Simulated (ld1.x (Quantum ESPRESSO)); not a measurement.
# An RRKJ potential for W, from input to tests

Aim: build the potential from the settings below, then test how well it stands in for the atom: other configurations, scattering, ghost states and the plane-wave cutoff that it needs.

Method: ld1.x (Quantum ESPRESSO) 7.5, PBE, scalar-relativistic.

### 1 The design

Typed settings, in words:

| Quantity | Value |
| --- | --- |
| element | tungsten (W, Z = 74) |
| type | norm-conserving RRKJ (Kleinman–Bylander form) |
| frozen core | [Kr] 4d10 4f14 |
| valence charge | 14 |
| reference configuration | 5s2 5p6 5d4 6s2 6p0 |
| partial waves | 5s (bound): rc 1.15 bohr; 5p (bound): rc 1.75 bohr; 5d (bound): rc 2.35 bohr |
| occupied shells without a wave | 6s |
| local potential | all-electron potential smoothed inside 1.65 bohr (lloc = -1) |
| core correction | a·sin(br)/r model core inside 0.55 bohr |

The nodes and maxima of the atom's own shells, from an earlier all-electron run, set the scale for the radii.

All-electron outer shells of the reference configuration (PBE, scalar-relativistic, ld1.x):

```csv
shell,level (eV),outermost node (bohr),outermost maximum (bohr)
4d,-238.43,0.22,0.45
5s,-79.07,0.53,0.96
5p,-43.20,0.57,1.09
4f,-33.21,–,0.43
6s,-5.71,1.28,2.67
5d,-4.48,0.63,1.49
6p,-1.36,1.54,3.75
```

### 2 Generation

Contents of W.in:

```
 &input
   title='W', zed=74., rel=1, dft='PBE', iswitch=3,
   config='[Xe] 4f14 5d4 6s2 6p0',
   nld=3, rlderiv=2.55, eminld=-8.0, emaxld=5.0, deld=0.04
 /
 &inputp
   pseudotype=2, tm=.false., rho0=0.01, lloc=-1, rcloc=1.65,
   nlcc=.true., rcore=0.55,
   file_pseudopw='W.UPF', file_wfcaegen='ae.wfc', file_wfcncgen='nc.wfc', file_beta='beta', file_chi='chi'
 /
3
5S  1  0   2.00   0.00  1.15  1.15  0.0
5P  2  1   6.00   0.00  1.75  1.75  0.0
5D  3  2   4.00   0.00  2.35  2.35  0.0
 &test
   configts(1)='5s2 5p6 5d4 6s2 6p0'
 /
```

Command:

```
$ ld1.x < W.in > W.out
```

Output in W.out (without the banner and most projector matrices):

```text
     Program LD1 v.7.5
     --------------------------- All-electron run ----------------------------

     W
     scalar relativistic calculation

     atomic number is 74.00
     dft =PBE   lsd =0 sic =0 latt =0  beta=0.20 tr2=1.0E-14
     Exchange-correlation= PBE
                           (   1   4   3   4   0   0   0)
     mesh =1273 r(mesh) =  99.08072 a.u. xmin = -7.00 dx = 0.01250
     1 Ry =  13.60569312 eV, c = 137.03599908

     n l     nl                  e(Ry)          e(Ha)          e(eV)
     1 0     1S 1( 2.00)     -5108.0325     -2554.0163    -69498.3227
     2 0     2S 1( 2.00)      -881.6250      -440.8125    -11995.1197
     2 1     2P 1( 6.00)      -770.9375      -385.4687    -10489.1389
     3 0     3S 1( 2.00)      -203.0444      -101.5222     -2762.5605
     3 1     3P 1( 6.00)      -170.2715       -85.1358     -2316.6624
     4 0     4S 1( 2.00)       -41.8880       -20.9440      -569.9155
     4 1     4P 1( 6.00)       -31.1402       -15.5701      -423.6836
     3 2     3D 1(10.00)      -132.6048       -66.3024     -1804.1802
     5 0     5S 1( 2.00)        -5.8117        -2.9059       -79.0726
     5 1     5P 1( 6.00)        -3.1753        -1.5876       -43.2016
     4 2     4D 1(10.00)       -17.5243        -8.7621      -238.4301
     4 3     4F 1(14.00)        -2.4407        -1.2203       -33.2069
     5 2     5D 1( 4.00)        -0.3293        -0.1646        -4.4800
     6 0     6S 1( 2.00)        -0.4199        -0.2099        -5.7127
     6 1     6P 1( 0.00)        -0.1001        -0.0500        -1.3613

     final scf error:  6.9E-15 reached in  30 iterations

     Etot =  -32285.036163 Ry,  -16142.518081 Ha, -439260.294494 eV

     Ekin =   35580.599384 Ry,   17790.299692 Ha,  484098.716355 eV
     Encl =  -79832.739882 Ry,  -39916.369941 Ha,-1086179.759999 eV
     Eh   =   12612.479938 Ry,    6306.239969 Ha,  171601.531560 eV
     Exc  =    -645.375604 Ry,    -322.687802 Ha,   -8780.782411 eV

     normalization and overlap integrals

     s(1S/1S) =  1.000000  <r> =   0.0183  <r2> =    0.0005  r(max) =   0.0115
     s(2S/2S) =  1.000000  <r> =   0.0776  <r2> =    0.0071  r(max) =   0.0653
     s(2P/2P) =  1.000000  <r> =   0.0694  <r2> =    0.0059  r(max) =   0.0541
     s(3S/3S) =  1.000000  <r> =   0.2010  <r2> =    0.0462  r(max) =   0.1842
     s(3P/3P) =  1.000000  <r> =   0.2013  <r2> =    0.0470  r(max) =   0.1842
     s(4S/4S) =  1.000000  <r> =   0.4495  <r2> =    0.2281  r(max) =   0.4204
     s(4P/4P) =  1.000000  <r> =   0.4780  <r2> =    0.2599  r(max) =   0.4419
     s(3D/3D) =  1.000000  <r> =   0.1824  <r2> =    0.0390  r(max) =   0.1490
     s(5S/5S) =  1.000000  <r> =   1.0670  <r2> =    1.2795  r(max) =   0.9593
     s(5P/5P) =  1.000000  <r> =   1.2493  <r2> =    1.7716  r(max) =   1.0870
     s(4D/4D) =  1.000000  <r> =   0.5113  <r2> =    0.3030  r(max) =   0.4531
     s(4F/4F) =  1.000000  <r> =   0.6078  <r2> =    0.4644  r(max) =   0.4310
     s(5D/5D) =  1.000000  <r> =   2.0741  <r2> =    5.2814  r(max) =   1.4858
     s(6S/6S) =  1.000000  <r> =   3.1762  <r2> =   11.5366  r(max) =   2.6736
     s(6P/6P) =  1.000000  <r> =   4.8422  <r2> =   27.6044  r(max) =   3.7469

     ------------------------ End of All-electron run ------------------------

     --------------------- Generating NC pseudopotential ---------------------

      Generating local potential from pseudized AE potential:
      Matching radius rcloc =   1.6500

      Local pseudo, rcloc= 1.642 Estimated cut-off energy=     9.34 Ry

      Computing core charge for nlcc:

       r > 0.55 : true rho core
       r < 0.55 : rho core = a sin(br)/r    a= 159.66  b=   4.40

      Integrated core pseudo-charge :  35.39

      Wfc   5S  rcut= 1.157  Estimated cut-off energy=       36.32 Ry
      Using 4 Bessel functions for this wfc, rho(0) = 0.010
      This function has    0 nodes for 0 < r <    1.157

      Wfc   5P  rcut= 1.770  Estimated cut-off energy=       58.34 Ry
      This function has    0 nodes for 0 < r <    1.770

      Wfc   5D  rcut= 2.330  Estimated cut-off energy=       43.10 Ry
      This function has    0 nodes for 0 < r <    2.330

     ------------------- End of pseudopotential generation -------------------

     [... the all-electron block is printed once more ...]


     Computing logarithmic derivative in   2.55922
     Computing logarithmic derivative in   2.55922
     Computing the partial wave expansion
     R is outside the sphere for l=    0 j= 0.00
     R is outside the sphere for l=    1 j= 0.00
     R is outside the sphere for l=    2 j= 0.00

     ---------------------- Testing the pseudopotential ----------------------

     W
     scalar relativistic calculation

     atomic number is 74.00   valence charge is 14.00
     dft =PBE   lsd =0 sic =0 latt =0  beta=0.20 tr2=1.0E-14
     mesh =1273 r(mesh) =  99.08072 xmin = -7.00 dx = 0.01250

     n l     nl             e AE (Ry)        e PS (Ry)    De AE-PS (Ry)
     1 0     5S   1( 2.00)       -5.81173       -5.81173       -0.00000
     2 1     5P   1( 6.00)       -3.17526       -3.17526        0.00000
     3 2     5D   1( 4.00)       -0.32927       -0.32928        0.00000
     2 0     6S   1( 2.00)       -0.41988       -0.40762       -0.01225  !
     3 1     6P   1( 0.00)       -0.10005       -0.10090        0.00085

     eps = 5.0E-15  iter = 20

     Etot =  -32285.036163 Ry,  -16142.518081 Ha, -439260.294494 eV
     Etotps =  -272.475959 Ry,    -136.237979 Ha,   -3707.224278 eV

     Ekin =      41.782703 Ry,      20.891351 Ha,     568.482630 eV
     Encl =    -271.777308 Ry,    -135.888654 Ha,   -3697.718644 eV
     Ehrt =     106.764451 Ry,      53.382226 Ha,    1452.604358 eV
     Ecxc =    -156.497948 Ry,     -78.248974 Ha,   -2129.263054 eV
     (Ecc =    -135.732074 Ry,     -67.866037 Ha,   -1846.728944 eV)
     Epseu=       7.252143 Ry,       3.626072 Ha,      98.670432 eV

     ---------------------- End of pseudopotential test ----------------------
```

Wall time 1.6 s (1 thread of Neoverse-V2, shared host). This counts the later configuration tests of the new file too.

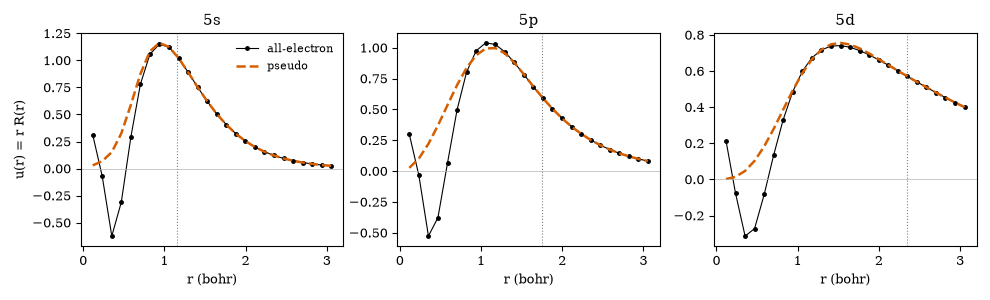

Bound waves of the atom and their pseudo partners (5s, 5p, 5d), with the matching radii dotted. The curves join 26 sampled radii, too few to resolve the innermost nodes.

(Part 1 of 2 ends here.)
